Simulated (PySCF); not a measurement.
Single-point calculation of PO3 (charge −1)

System: PO3 (metaphosphate (po31-) (8ci,9ci)), charge −1, SMILES O=P(=O)[O-].
Method: MP2/ANO-pVDZ, RHF, sfX2C (PySCF 2.14.0).

The geometry comes from this level: GFN2-xTB.

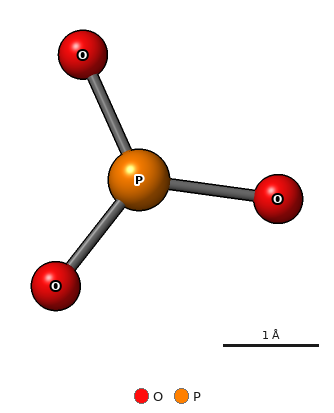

Figure 1. The input geometry (ball-and-stick view, seen at a tilt).

Summary:

```tsv
quantity	value
outcome	converged
total energy	−567.142521 hartree
SCF energy	−566.425318 hartree
correlation energy	−0.717203 hartree
basis functions	60
HOMO of the SCF reference	−6.42 eV
LUMO of the SCF reference	10.05 eV
hardware	1 thread of Arm Neoverse V1, 24 GiB of memory available, shared host
wall time	1.7 min
peak memory	0.18 GiB
```

Notes:

Settings noted for this run: tied set to false; shift set to 0.1; guess set to sap (from minao). Also noted for this run: dipole of an ion depends on the origin.

Input (calc.py):
```python
from pyscf import gto, mp

mol = gto.M(
    atom='''
O      0.579960    -0.419440    -1.297400
P      0.000330     0.000460    -0.000130
O     -1.057020     1.037780     0.038020
O      0.476740    -0.618790     1.259510
''',
    max_memory=1860,
    verbose=4,
    basis='ano-pvdz',
    spin=0,
    charge=-1,
)

myscf = mol.RHF()
myscf = myscf.x2c()
myscf.init_guess = 'sap'
myscf.level_shift = 0.1
myscf.kernel()

pt = mp.MP2(myscf, frozen=8).run()
e_final = pt.e_tot
print('E = %.10f Eh' % e_final)
```

Command:
```bash
OMP_NUM_THREADS=1 python calc.py
```

Log:
```
PySCF version 2.14.0

[INPUT] num. atoms = 4
[INPUT] num. electrons = 40
[INPUT] charge = -1
[INPUT] spin (= nelec alpha-beta = 2S) = 0
[INPUT] symmetry False subgroup None
[INPUT] Mole.unit = angstrom
[INPUT] Symbol           X                Y                Z      unit          X                Y                Z       unit  Magmom
[INPUT]  1 O      0.579960000000  -0.419440000000  -1.297400000000 AA    1.095965563203  -0.792626725688  -2.451730674011 Bohr   0.0
[INPUT]  2 P      0.000330000000   0.000460000000  -0.000130000000 AA    0.000623609621   0.000869274017  -0.000245664396 Bohr   0.0
[INPUT]  3 O     -1.057020000000   1.037780000000   0.038020000000 AA   -1.997478308188   1.961119977551   0.071847387256 Bohr   0.0
[INPUT]  4 O      0.476740000000  -0.618790000000   1.259510000000 AA    0.900908032625  -1.169343628620   2.380128951151 Bohr   0.0

nuclear repulsion = 168.141609801584
number of shells = 26
number of NR pGTOs = 633
number of NR cGTOs = 60
basis = ano-pvdz
ecp = {}

******** <class 'pyscf.x2c.sfx2c1e.sfX2C1eRHF'> ********
method = sfX2C1eRHF
initial guess = sap
damping factor = 0
level_shift factor = 0.1
DIIS = <class 'pyscf.scf.diis.CDIIS'>
diis_start_cycle = 1
diis_space = 8
diis_damp = 0
SCF conv_tol = 1e-09
SCF conv_tol_grad = None
SCF max_cycles = 50
direct_scf = True
direct_scf_tol = 1e-13

******** <class 'pyscf.x2c.sfx2c1e.SpinFreeX2CHelper'> ********
approx = 1e
xuncontract = 1
Set gradient conv threshold to 3.16228e-05
Found SAP basis sapgrasplarge

WARN: SAP basis coefficients must be equal or closeto total electronic charge: -39.0 !≃ 40
Check fails with value 1.0

  HOMO = -0.569322133425264  LUMO = -0.32438847696834  gap/eV = 6.66498
init E= -565.996612912505
  HOMO = -0.0384100010277413  LUMO = 0.603923003751678  gap/eV = 17.47877
cycle= 1 E= -566.378330301469  delta_E= -0.382  |g|= 0.537  |ddm|= 1.34
  HOMO = -0.295642566044229  LUMO = 0.43951181001267  gap/eV = 20.00457
cycle= 2 E= -566.412524992747  delta_E= -0.0342  |g|= 0.277  |ddm|= 0.418
  HOMO = -0.233750081082317  LUMO = 0.462875704516044  gap/eV = 18.95615
cycle= 3 E= -566.425134522097  delta_E= -0.0126  |g|= 0.02  |ddm|= 0.138
  HOMO = -0.233654141080123  LUMO = 0.470126595945169  gap/eV = 19.15085
cycle= 4 E= -566.425280960925  delta_E= -0.000146  |g|= 0.00743  |ddm|= 0.0266
  HOMO = -0.235606959778831  LUMO = 0.4690773052955  gap/eV = 19.17544
cycle= 5 E= -566.425314745039  delta_E= -3.38e-05  |g|= 0.00187  |ddm|= 0.0152
  HOMO = -0.235778607161472  LUMO = 0.469276871240604  gap/eV = 19.18554
cycle= 6 E= -566.425317458584  delta_E= -2.71e-06  |g|= 0.000419  |ddm|= 0.00422
  HOMO = -0.235848702664524  LUMO = 0.469270969154413  gap/eV = 19.18728
cycle= 7 E= -566.42531760283  delta_E= -1.44e-07  |g|= 7.54e-05  |ddm|= 0.00109
  HOMO = -0.235854139308544  LUMO = 0.469269916468813  gap/eV = 19.18740
cycle= 8 E= -566.42531760743  delta_E= -4.6e-09  |g|= 1.32e-05  |ddm|= 0.000219
  HOMO = -0.235854170642521  LUMO = 0.469269929777451  gap/eV = 19.18740
cycle= 9 E= -566.425317607559  delta_E= -1.29e-10  |g|= 5.49e-06  |ddm|= 3.63e-05
  HOMO = -0.235853999200041  LUMO = 0.369269827602737  gap/eV = 16.46626
```

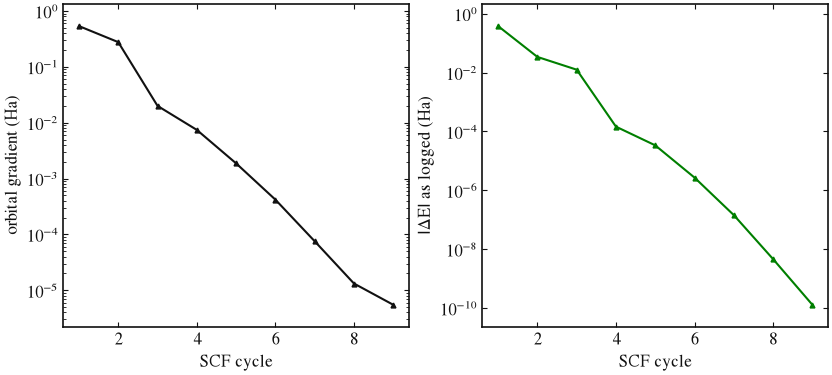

Figure 2. Convergence of the self-consistent field: orbital gradient and size of the energy change against the SCF cycle. The residual falls at every step.

```
Extra cycle  E= -566.425317607567  delta_E= -7.28e-12  |g|= 4e-06  |ddm|= 7.64e-06
converged SCF energy = -566.425317607567

******** <class 'pyscf.mp.mp2.RMP2'> ********
nocc = 12, nmo = 52
frozen orbitals 8
E(RMP2) = -567.142520667479  E_corr = -0.717203059912626
E(SCS-RMP2) = -567.108209541961  E_corr = -0.682891934394263
E_corr(same-spin) = -0.205098158654871
E_corr(oppo-spin) = -0.512104901257755
E = -567.1425206675 Eh
```

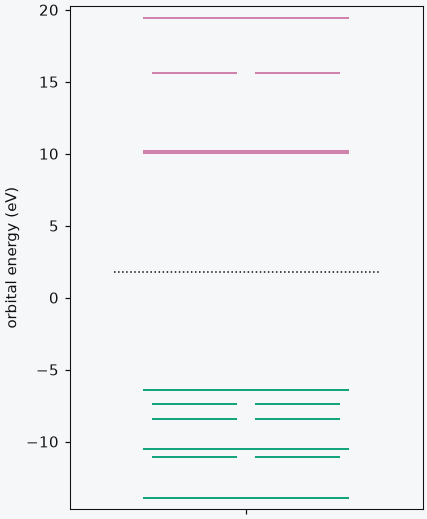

Figure 3. Orbital energies near the frontier (SCF reference); the dotted line parts filled from empty levels, and levels within 0.02 eV of each other stand side by side. Highest filled −6.42 eV, lowest empty 10.05 eV, 16.47 eV apart.
